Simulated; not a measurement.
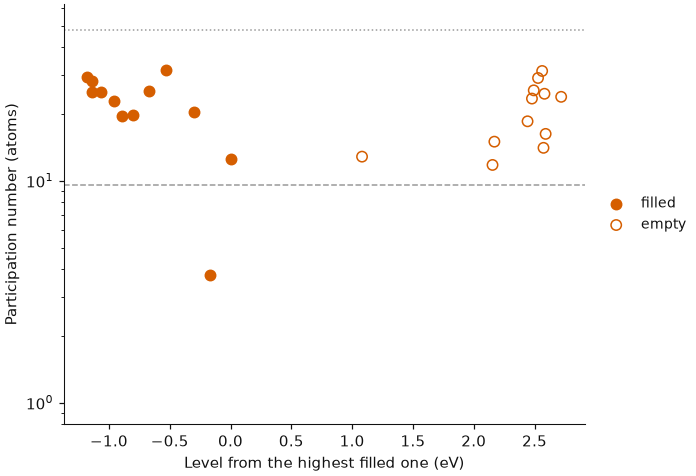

Levels near the gap of a 48-atom cell against the number of atoms over which each spreads (dotted: all atoms; dashed: a fifth of them). Host MoS₂ with S on a site of Mo.

The material is Mo15S33 (slab), 48 atoms in the cell.

Method: DFT, HSE06, PAW, plane waves, one k point, Γ, 420 eV cutoff, Fermi-Dirac smearing of 0.01 eV.

Which of these levels are localised (under the dashed line)?

1 of the 24 levels shown spreads over less than a fifth of the cell: −0.17 eV (filled, over about 4 atoms, mostly S).

How far apart are the highest filled and the lowest empty level?

The lowest empty level lies 1.08 eV above the highest filled one.

One k point in a finite cell, so levels carry errors of tenths of an eV.

The HSE06 single point behind this (48 atoms in its input) took 6.6 min of wall time on 7 threads of Arm Neoverse V2. The host was shared with other jobs. The program was a development build.
